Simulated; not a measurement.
# LaBiS2O (P4/nmm): a band-gap study from LDA to G0W0 at the band limit

The study climbs from cheap functionals to G0W0 on LaBiS2O (P4/nmm) and then asks what each convergence step is worth.

Calculated with an electronic-structure code; density functionals, hybrids, G0W0, plane waves, PAW.

## 1. The structure

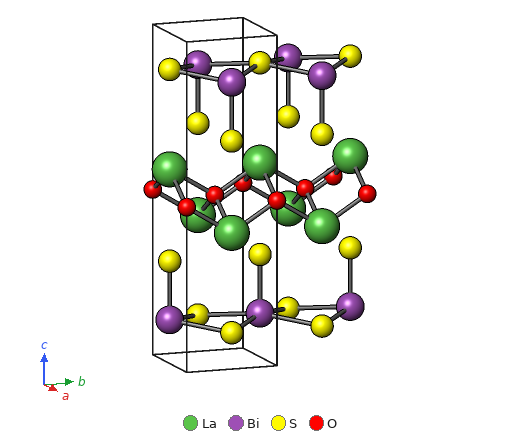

The starting structure, seen slightly off an axis (lanthanum green, bismuth purple, sulfur yellow, oxygen red). 1×2×1 cells are drawn. Some periodic images of atoms are drawn too.

Structure file:

```cif
data_structure
_symmetry_space_group_name_H-M 'P4/nmm:1'
_symmetry_Int_Tables_number 129
_cell_length_a 4.0555
_cell_length_b 4.0555
_cell_length_c 14.1733
_cell_angle_alpha 90.000
_cell_angle_beta 90.000
_cell_angle_gamma 90.000
_cell_volume 233.11
loop_
_atom_site_label
_atom_site_type_symbol
_atom_site_symmetry_multiplicity
_atom_site_Wyckoff_symbol
_atom_site_fract_x
_atom_site_fract_y
_atom_site_fract_z
_atom_site_occupancy
La1 La 2 c 0.50000 0.00000 0.58774 1
Bi1 Bi 2 c 0.00000 0.50000 0.86777 1
S1 S 2 c 0.50000 0.00000 0.89002 1
S2 S 2 c 0.00000 0.50000 0.69020 1
O1 O 2 b 0.00000 0.00000 0.50000 1
```

The cell and positions are those that the Materials Project relaxed with its own functionals (PBE, PBE+U or r2SCAN), kept fixed. At the settings of the band run the largest force is still 0.35 eV/Å. Spin-orbit coupling is left out unless a step names it. The default PAW set here is soft_2. Its files were made with PBE.

## 2. LDA bands

The cheap functional maps the bands first; the places of the edges decide which points the dearer methods must see.

This step: DFT, LDA, plane waves, PAW.

input.yaml reads:

```yaml
crystal:
  lattice:
    - [4.055497, 0.0, 0.0]
    - [0.0, 4.055497, 0.0]
    - [0.0, 0.0, 14.173265]
  atoms:
    - { symbol: La, position: [0.5, 0.0, 0.587742] }
    - { symbol: La, position: [0.0, 0.5, 0.412258] }
    - { symbol: Bi, position: [0.0, 0.5, 0.867775] }
    - { symbol: Bi, position: [0.5, 0.0, 0.132225] }
    - { symbol: S, position: [0.5, 0.0, 0.89002] }
    - { symbol: S, position: [0.0, 0.5, 0.10998] }
    - { symbol: S, position: [0.0, 0.5, 0.690201] }
    - { symbol: S, position: [0.5, 0.0, 0.309799] }
    - { symbol: O, position: [0.0, 0.0, 0.5] }
    - { symbol: O, position: [0.5, 0.5, 0.5] }
kpoints:
  mp_grid: { grid: [6, 6, 2] }
  band_path:
    path:
      - [[0.0, 0.0, 0.0], [0.0, 0.5, 0.0], [0.5, 0.5, 0.0], [0.0, 0.0, 0.0], [0.0, 0.0, 0.5], [0.0, 0.5, 0.5], [0.5, 0.5, 0.5], [0.0, 0.0, 0.5]]
      - [[0.0, 0.5, 0.0], [0.0, 0.5, 0.5]]
      - [[0.5, 0.5, 0.0], [0.5, 0.5, 0.5]]
    npoints: 10
hamiltonian:
  xc: lda
scf:
  occupations: { method: fermi_dirac, width: 0.02 }
  n_extra_bands: 7
output:
  eigenvalues: true
  forces: true
  stress: true
  write_density: true
  write_potential: true
  elf: true
  volumetric_format: npy
```

On the command line:

```sh
$ dft run input.yaml --threads 3 --pin off --max-ram 92160MiB --backend cuda --events-out ev --progress --plain --runs-dir out --devices 1 --max-vram 13GiB
```

Numbers of over 12 decimals in the logs are rounded to 6 here.

The log of the run:

```text
scf.n_extra_bands = 7 over 44 filled bands (N_el = 88.0): the run solves 51 bands
GPUs: using 1 of 1 available (devices: 1).
Engine: dft, x86_64-unknown-linux-gnu
Pseudopotentials: kind: paw
Pseudopotential: La, paw, valence charge 11, recommended cutoff 420 eV (normal), La.paw
Pseudopotential: Bi, paw, valence charge 15, recommended cutoff 420 eV (normal), Bi.paw
Pseudopotential: S, paw, valence charge 6, recommended cutoff 420 eV (normal), S.paw
Pseudopotential: O, paw, valence charge 6, recommended cutoff 420 eV (normal), O.paw
Functional definition: SPW92
  exchange = slater_x
  correlation = pw_c
device memory: the entry about to start is reckoned to put 3.2 GiB on a device that reports 42.8 GiB free (of which the cap on the GPU budget leaves the run 13.0 GiB)
GPU FFT provider: cuFFT
GPU libraries: cuBLAS 13.8.2, cuFFT 12.4.0, cuSOLVER 12.3.4
Crystal: 10 atoms, lattice volume = 233.108 Å³
Basis set: ecut = 420 eV, 4575 PW (Γ)
Bands: 51, of which v1, the nominal top of the filled ones, is band 44 counted from 1 (43 counted from 0)
Symmetry: 16 space group operations
Space group: P4/nmm (ITA 129), of the structure as read, at distance tolerance 6.2e-5 Å
k-points: 20 of 72
Non-local potential: La, projectors of the file, l = 0: 3, l = 1: 2, l = 2: 2, l = 3: 3
Non-local potential: Bi, projectors of the file, l = 0: 2, l = 1: 2, l = 2: 2, l = 3: 2
Non-local potential: S, projectors of the file, l = 0: 2, l = 1: 2, l = 2: 2
Non-local potential: O, projectors of the file, l = 0: 2, l = 1: 2, l = 2: 1
PAW form: soft (Blöchl's): semilocal exchange-correlation on the pseudo side does not see the compensation charge
PAW frozen core: La, regenerated for the run's functional, and the local potential with it (the file was generated under x = pbe(κ = 0.804, μ = 0.219515), c = pbe(β = 0.066725))
PAW frozen core: Bi, regenerated for the run's functional, and the local potential with it (the file was generated under x = pbe(κ = 0.804, μ = 0.219515), c = pbe(β = 0.066725))
PAW frozen core: S, regenerated for the run's functional, and the local potential with it (the file was generated under x = pbe(κ = 0.804, μ = 0.219515), c = pbe(β = 0.066725))
PAW frozen core: O, regenerated for the run's functional, and the local potential with it (the file was generated under x = pbe(κ = 0.804, μ = 0.219515), c = pbe(β = 0.066725))
PAW one-centre angular grid: La, 590 points (default); XC on 64 Gauss nodes
PAW one-centre angular grid: Bi, 590 points (default); XC on 64 Gauss nodes
PAW one-centre angular grid: S, 110 points (default); XC on 64 Gauss nodes
PAW one-centre angular grid: O, 110 points (default); XC on 64 Gauss nodes
Initial density: superposition of atomic densities (neutral atoms: chi_scale 0, normalization atom), corrected by the library's trained network
Initial wavefunctions: pseudopotential atomic-orbital guess
GPU buffer pool allocated for 86400 grid points (all kernels)
GPU transforms: local potential and band sums: pruned to the plane-wave sphere, on 27×27×96
Functional: x = slater, c = lda
SCF iter   1: F=—  HF=-40925.444373 eV  |F-HF|=—  |Δ(HF+E_count)|=         —  Δρ=9.46e-3  dr2=2.82e-1  ethr=1.77e-3  ⟨swp⟩=10.4  Hψ=4977  notcnv=0
preconditioner: auto → Resta (q_TF=auto, 2.319 Å⁻¹)  ε∞=4.9  [insulator: Δε(μ)=0.642 eV  Ē_g=9.910 eV  σ=0.020 eV  W_gap=1.00  n_scr=50 (ndim 8)  ℏωp=19.5 eV  f_vac=0.003  D(μ)=0.00/eV (n_scr^D=0)  ε∞_Penn≈4.9]
SCF iter   2: F=—  HF=-40925.398692 eV  |F-HF|=—  |Δ(HF+E_count)|=   4.57e-2  Δρ=4.64e-3  dr2=4.82e-2  ethr=3.21e-4  ⟨swp⟩=4.8  Hψ=2160  notcnv=0
SCF iter   3: F=—  HF=-40925.390252 eV  |F-HF|=—  |Δ(HF+E_count)|=   8.44e-3  Δρ=1.89e-3  dr2=7.21e-3  ethr=5.48e-5  ⟨swp⟩=4.6  Hψ=2178  notcnv=0  defer=1
SCF iter   4: F=—  HF=-40925.388779 eV  |F-HF|=—  |Δ(HF+E_count)|=   1.47e-3  Δρ=5.95e-4  dr2=1.06e-3  ethr=8.20e-6  ⟨swp⟩=4.6  Hψ=1837  notcnv=0  defer=1
SCF iter   5: F=—  HF=-40925.388597 eV  |F-HF|=—  |Δ(HF+E_count)|=   1.82e-4  Δρ=1.64e-4  dr2=9.28e-5  ethr=1.20e-6  ⟨swp⟩=2.0  Hψ=1356  notcnv=0
SCF iter   6: F=—  HF=-40925.388850 eV  |F-HF|=—  |Δ(HF+E_count)|=   2.53e-4  Δρ=4.84e-5  dr2=5.80e-6  ethr=1.05e-7  ⟨swp⟩=2.0  Hψ=1323  notcnv=0
SCF iter   7: F=—  HF=-40925.388851 eV  |F-HF|=—  |Δ(HF+E_count)|=   1.58e-6  Δρ=8.70e-6  dr2=2.89e-7  ethr=6.59e-9  ⟨swp⟩=2.0  Hψ=1826  notcnv=0
SCF iter   8: F=-40925.388851 eV  HF=-40925.388851 eV  |F-HF|=1.04e-8  |Δ(HF+E_count)|=   4.59e-8  Δρ=2.30e-6  dr2=2.40e-8  ethr=1.14e-10  ⟨swp⟩=16.1  Hψ=9262  notcnv=0
SCF 1 converged in 8 iterations: F = -40925.388851 eV  dr2 = 2.40e-8
[...]
device memory: the entry about to start is reckoned to put 3.4 GiB on a device that reports 42.8 GiB free (of which the cap on the GPU budget leaves the run 13.0 GiB)
NSCF: frozen V_eff on 93 k-points
SCF converged after 8 iterations
Free energy (F): -40925.388851 eV
Harris-Foulkes:  -40925.388851 eV  (|F-HF|=1.04e-8)
Internal energy: -40925.388851 eV  (E = F + TS)
E sigma→0 (E₀):  -40925.388851 eV
Fermi energy:    7.821822 eV
--- Per-component energies (eV) ---
  E_band       = -348.795391
  E_kinetic    = 1760.426556
  E_local      = -5673.885102  (includes V_loc(G=0)·N_el)
  E_nonlocal   = 1549.741134
  E_hartree    = 1973.381440
  E_xc         = -1108.220175
  E_vxc        = -1121.895542  (∫ρ·V_xc dr)
  E_paw        = -33763.847782  (= ΣΔE_a)
  E_vpaw       = -809.957206  (= ΣTr[D̂ρ^β])
  E_aug_tail   = 0.003897  (compensation charges beyond the density's cutoff)
  E_ewald      = -5664.431115
  E_core_change = 1.442296  (= ΣΔE_core)
  E_smearing   = -0.000000  (= −TS)
  E_closure    = 0.000000  (closes the sum)
  Σ components = -40925.388851   (vs F -40925.388851, Δ=0.00e0)
--- Forces (eV/Å), atoms counted from 1 ---
  atom   1  La     0.00000000     0.00000000    -0.35162551
  atom   2  La     0.00000000     0.00000000     0.35162551
  atom   3  Bi     0.00000000     0.00000000    -0.17354463
  atom   4  Bi     0.00000000     0.00000000     0.17354463
  atom   5  S      0.00000000     0.00000000     0.07165176
  atom   6  S      0.00000000     0.00000000    -0.07165176
  atom   7  S      0.00000000     0.00000000     0.04921421
  atom   8  S      0.00000000     0.00000000    -0.04921421
  atom   9  O      0.00000000    -0.00000000    -0.00000000
  atom  10  O      0.00000000    -0.00000000     0.00000000
  max |Σ_I F_I| component: 2.78e-17 eV/Å
--- Stress (GPa, compression-positive) ---
       -5.103185       0.000000       0.000000
        0.000000      -5.103185       0.000000
        0.000000       0.000000      -4.470190
  P = ⅓ Tr σ = -4.8922 GPa (-48.922 kbar)
--- Band table (eV; the first three rows and the last of 20) ---
  k-point 0: bands = [... 40 lower, 7.0496, 7.0496, 7.4056, 7.4056, 10.7678, 11.0431, 11.0846, 11.2398, ... 3 higher]
  k-point 1: bands = [... 40 lower, 7.0666, 7.0749, 7.3941, 7.3941, 10.7765, 10.8709, 10.9288, 11.2211, ... 3 higher]
  k-point 2: bands = [... 40 lower, 6.9440, 6.9514, 7.1886, 7.3198, 10.5225, 10.9062, 11.0283, 11.0610, ... 3 higher]
  k-point 19: bands = [... 40 lower, 6.2513, 6.2513, 6.5519, 6.5519, 10.9823, 10.9823, 11.6099, 11.6099, ... 3 higher]
```

Elapsed: 6.4 s, on 1 × NVIDIA H100 80GB HBM3 (shared by 6 runs) with 3 threads of AMD EPYC 7R13 (Zen 3), shared host; peak memory 1.1 GiB.

This step gave:

| Quantity | Value |
| --- | --- |
| pressure | -4.892 GPa |
| filled bands | 44 |
| gap | 0.8266 eV |
| valence top at | Γ |
| conduction bottom at | X |
| least direct gap | 0.8286 eV |

The gap is indirect, with the least direct gap 0.002 eV higher. The pressure of -5 GPa says that this functional would shrink the cell; it is kept.

The electronic bands at the labelled points (eV, zero at the top of the highest nominally filled band):

```tsv
point	band 41	band 42	band 43	band 44	band 45	band 46	band 47	band 48
Γ	-0.36	-0.36	0.00	0.00	3.36	3.64	3.68	3.83
X	-0.66	-0.66	0.00	0.00	0.83	0.83	1.45	1.45
M	-1.15	-1.15	-0.76	-0.76	3.61	3.61	4.17	4.17
Γ	-0.36	-0.36	0.00	0.00	3.36	3.64	3.68	3.83
Z	-0.34	-0.33	-0.01	-0.01	3.37	3.47	3.52	3.82
R	-0.68	-0.68	-0.01	-0.01	0.83	0.83	1.45	1.45
A	-1.15	-1.15	-0.85	-0.85	3.58	3.58	4.20	4.20
Z	-0.34	-0.33	-0.01	-0.01	3.37	3.47	3.52	3.82
jump to X	-0.66	-0.66	0.00	0.00	0.83	0.83	1.45	1.45
R	-0.68	-0.68	-0.01	-0.01	0.83	0.83	1.45	1.45
jump to M	-1.15	-1.15	-0.76	-0.76	3.61	3.61	4.17	4.17
A	-1.15	-1.15	-0.85	-0.85	3.58	3.58	4.20	4.20
```

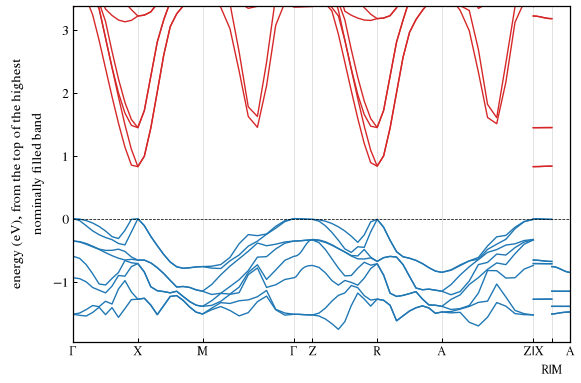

Electronic bands along the path; lines of filled and empty bands in two colours.

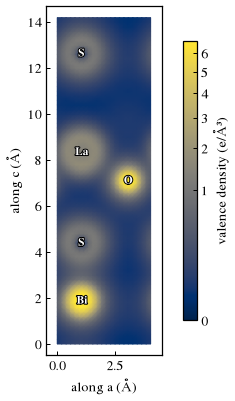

Valence density in the ac plane at fractional y = 0.000, with atoms of La and Bi and S and O within 0.2 Å of it. It is the smooth field of the valence electrons, not physical close to the nuclei. The map starts off the cell's origin, so that atoms lie inside it. The colour scale is stretched toward low values.

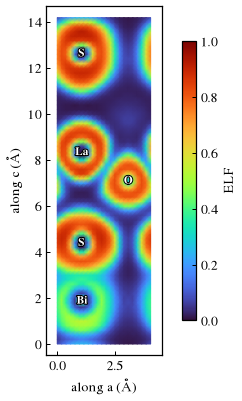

ELF in the ac plane at fractional y = 0.000, with atoms of La and Bi and S and O within 0.2 Å of it. It is the smooth field of the valence electrons, not physical close to the nuclei. The map starts off the cell's origin, so that atoms lie inside it.

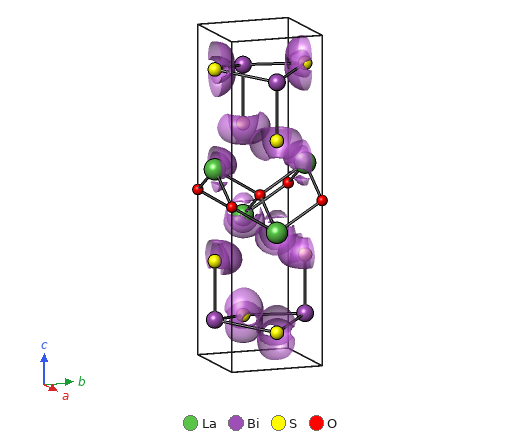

Surface of ELF = 0.83.

## 3. LDA+SOC

Spin-orbit coupling can split or shift the edges; a non-collinear run measures by how much.

This step: DFT, LDA with spin-orbit coupling, plane waves, PAW.

input.yaml, the sections that differ from step 2:

```yaml
kpoints:
  mp_grid: { grid: [6, 6, 2] }
  band_path:
    path:
      - [0.0, 0.0, 0.0]
      - [0.0, 0.5, 0.0]
      - [0.5, 0.5, 0.0]
      - [0.0, 0.0, 0.5]
      - [0.0, 0.5, 0.5]
      - [0.5, 0.5, 0.5]
    npoints: 1
scf:
  occupations: { method: fermi_dirac, width: 0.02 }
  n_extra_bands: 14
magnetization:
  noncollinear: true
  spin_orbit: true
output:
  eigenvalues: true
  forces: true
  stress: true
# crystal, hamiltonian: as in step 2
```

The log of the run:

```text
[...]
GPUs: using 1 of 1 available (devices: 1).
[...]
non-collinear run that drives no moment, with spin-orbit: no starting moment large enough to seed its density (crystal.atoms[].spin), no starting occupations that ask for one, no magnetisation constraint and no magnetic field, so the semilocal B_xc is pinned to zero
[...]
k-point 1: bands = [... 84 lower, 7.2465, 7.2465, 7.3636, 7.3636, 10.2017, 10.2017, 10.5222, 10.5222, ... 10 higher]
  k-point 2: bands = [... 84 lower, 7.1125, 7.1125, 7.2466, 7.2466, 9.8188, 9.8188, 10.1391, 10.1391, ... 10 higher]
  k-point 19: bands = [... 84 lower, 6.5553, 6.5553, 6.5553, 6.5553, 10.6161, 10.6161, 10.6161, 10.6161, ... 10 higher]
[key lines of the parts left out:]
SCF converged after 10 iterations
Magnetization: |M| = 0.0000 μB,  M = (+0.0000, +0.0000, +0.0000) μB
Free energy (F): -41014.981808 eV
Fermi energy:    7.628432 eV
P = ⅓ Tr σ = -4.7076 GPa (-47.076 kbar)
```

The job ended after 13 s (1 × NVIDIA H100 80GB HBM3 (shared by 6 runs) with 3 threads; peak memory 1.2 GiB; 23 s of CPU time).

This step gave:

* pressure: -4.708 GPa
* gap: 0.4799 eV
* valence top at: X
* conduction bottom at: X
* least direct gap: 0.4799 eV

The gap stands −0.35 eV against LDA, and the valence top moves to (0.000, 0.500, 0.000).

## 4. r2SCAN

The meta-GGA depends on the orbitals through the kinetic-energy density, which usually opens the gap somewhat.

This step: DFT, r2SCAN, plane waves, PAW.

Changes to input.yaml since step 3:

```diff
@@ -28,9 +28,6 @@
 hamiltonian:
-  xc: lda
+  xc: r2scan
 scf:
-  occupations: { method: fermi_dirac, width: 0.02 }
-  n_extra_bands: 14
-magnetization:
-  noncollinear: true
-  spin_orbit: true
+  occupations: { method: fixed }
+  n_extra_bands: 7
 output:
@@ -39 +36,5 @@
   stress: true
+  write_density: true
+  write_potential: true
+  elf: true
+  volumetric_format: npy
```

The log of the run:

```text
[...]
GPUs: using 1 of 1 available (devices: 1).
[...]
GPU FFT provider: cuFFT
GPU libraries: cuBLAS 13.8.2, cuFFT 12.4.0, cuSOLVER 12.3.4
Crystal: 10 atoms, lattice volume = 233.108 Å³
Basis set: ecut = 500 eV, 5947 PW (Γ), exchange–correlation on 120×120×432 points (64 copies of the dense FFT grid, shifted against one another)
[...]
k-point 0: bands = [... 40 lower, 7.0619, 7.0619, 7.4477, 7.4477, 11.4804, 11.6059, 11.6908, 11.9963, ... 3 higher]
  k-point 1: bands = [... 40 lower, 7.0780, 7.1155, 7.4375, 7.4375, 11.4823, 11.4934, 11.5534, 11.9611, ... 3 higher]
  k-point 2: bands = [... 40 lower, 6.9482, 6.9643, 7.2515, 7.3575, 11.0779, 11.4635, 11.5378, 11.5779, ... 3 higher]
  k-point 19: bands = [... 40 lower, 6.3910, 6.3910, 6.5583, 6.5583, 11.5923, 11.5923, 12.4120, 12.4120, ... 3 higher]
[key lines of the parts left out:]
SCF converged after 9 iterations
Free energy (F): -42126.174632 eV
Fermi energy:    7.560870 eV
P = ⅓ Tr σ = -0.7050 GPa (-7.050 kbar)
```

Run time: 9 s. Hardware: 1 × NVIDIA H100 80GB HBM3 (shared by 6 runs) with 3 threads; peak memory 1.3 GiB; 11 s of CPU time.

Numbers from this step:

* pressure: -0.7050 GPa
* gap: 1.134 eV
* valence top at: X
* conduction bottom at: X
* least direct gap: 1.134 eV

The gap stands +0.31 eV against LDA, and the valence top moves to (0.000, 0.500, 0.000).

## 5. HSE06

HSE06 mixes in a quarter of exact exchange at short range. Exchange couples all pairs of k points, which makes a full band path dear, so levels are read on the mesh and at chosen points.

This step: DFT, HSE06, plane waves, PAW.

Changes to input.yaml since step 4:

```diff
@@ -17,3 +17,3 @@
 kpoints:
-  mp_grid: { grid: [6, 6, 2] }
+  mp_grid: { grid: [4, 4, 2] }
   band_path:
@@ -28,3 +28,3 @@
 hamiltonian:
-  xc: r2scan
+  xc: hse06
 scf:
@@ -34,7 +34 @@
   eigenvalues: true
-  forces: true
-  stress: true
-  write_density: true
-  write_potential: true
-  elf: true
-  volumetric_format: npy
```

The log of the run:

```text
[...]
GPUs: using 1 of 1 available (devices: 1).
[...]
davidson cushion auto → on  (no smearing: the cushion is to keep the highest requested band from converging to the state above it; pin scf.eigensolver.cushion to override)
[...]
GPU FFT provider: cuFFT
GPU libraries: cuBLAS 13.8.2, cuFFT 12.4.0, cuSOLVER 12.3.4
Crystal: 10 atoms, lattice volume = 233.108 Å³
Basis set: ecut = 420 eV, 4575 PW (Γ)
[...]
Fermi energy:    7.355145 eV
[...]
--- Band table (eV; the first three rows and the last of 12) ---
  k-point 0: bands = [... 40 lower, 6.6168, 6.6168, 6.9866, 6.9866, 11.8601, 11.8841, 11.9119, 12.6948, ... 3 higher]
  k-point 1: bands = [... 40 lower, 6.6382, 6.7538, 6.9721, 6.9721, 11.7029, 11.7290, 11.9295, 12.3864, ... 3 higher]
  k-point 2: bands = [... 40 lower, 6.4401, 6.4578, 6.7958, 6.8001, 10.4246, 10.8846, 10.9210, 11.1838, ... 3 higher]
  k-point 11: bands = [... 40 lower, 5.7198, 5.7198, 6.1393, 6.1393, 11.8260, 11.8260, 12.6227, 12.6227, ... 3 higher]
[key lines of the parts left out:]
Free energy (F): -42067.341164 eV
```

The job ended after 46 s (1 × NVIDIA H100 80GB HBM3 (shared by 6 runs) with 3 threads; peak memory 1.7 GiB).

This step gave:

```
gap                  : 1.351 eV
valence top at       : X
conduction bottom at : X
least direct gap     : 1.351 eV
```

The gap stands +0.52 eV against LDA, and the valence top moves to (0.000, 0.500, 0.000).

## 6. PBE0

PBE0 differs from HSE06 by long-range exchange, so the pair shows what that tail is worth.

This step: DFT, PBE0, plane waves, PAW.

Changes to input.yaml since step 5:

```diff
@@ -28,3 +28,3 @@
 hamiltonian:
-  xc: hse06
+  xc: pbe0
 scf:
```

The log of the run:

```text
[...]
GPUs: using 1 of 1 available (devices: 1).
[...]
GPU FFT provider: cuFFT
GPU libraries: cuBLAS 13.8.2, cuFFT 12.4.0, cuSOLVER 12.3.4
Crystal: 10 atoms, lattice volume = 233.108 Å³
Basis set: ecut = 420 eV, 4575 PW (Γ)
Bands: 51, of which v1, the nominal top of the filled ones, is band 44 counted from 1 (43 counted from 0)
Symmetry: 16 space group operations
[...]
k-points: 12 of 32
[...]
Fermi energy:    7.034307 eV
[...]
--- Band table (eV; the first three rows and the last of 12) ---
  k-point 0: bands = [... 40 lower, 6.2388, 6.2388, 6.6124, 6.6124, 12.2158, 12.2379, 12.2581, 13.0381, ... 3 higher]
  k-point 1: bands = [... 40 lower, 6.2607, 6.4011, 6.5976, 6.5976, 12.0482, 12.0725, 12.2873, 12.7264, ... 3 higher]
  k-point 2: bands = [... 40 lower, 6.0644, 6.0846, 6.4249, 6.4474, 10.7467, 11.2212, 11.2621, 11.5277, ... 3 higher]
  k-point 11: bands = [... 40 lower, 5.3346, 5.3346, 5.7700, 5.7700, 12.1791, 12.1791, 12.9727, 12.9727, ... 3 higher]
[key lines of the parts left out:]
Free energy (F): -42059.886286 eV
```

The job ended after 45 s (1 × NVIDIA H100 80GB HBM3 (shared by 6 runs) with 3 threads; peak memory 1.7 GiB).

Numbers from this step:

```
gap                  : 1.973 eV
valence top at       : X
conduction bottom at : X
least direct gap     : 1.973 eV
```

The gap stands +1.15 eV against LDA, and the valence top moves to (0.000, 0.500, 0.000).

(Part 1 of 3 ends here.)

[Paths, hosts, dates, memory and timing lines, banners, echoed tables and standing remarks are left out of the program output.]

[Logs are printed without paths, hosts, clocks, repeated set-up lines and the standing remarks that a program may print on its own settings, such as how far it seeks lower states.]

[Runs of the session that timed out or met a known fault of the program may be left out.]

[Cells called generated may have been cut or substituted from an entry of the Crystallography Open Database or the Materials Project.]

[Hosts, paths, dates, database ids (printed as entryN), source tags and the programs' standing remarks are cut or masked in the printed files.]
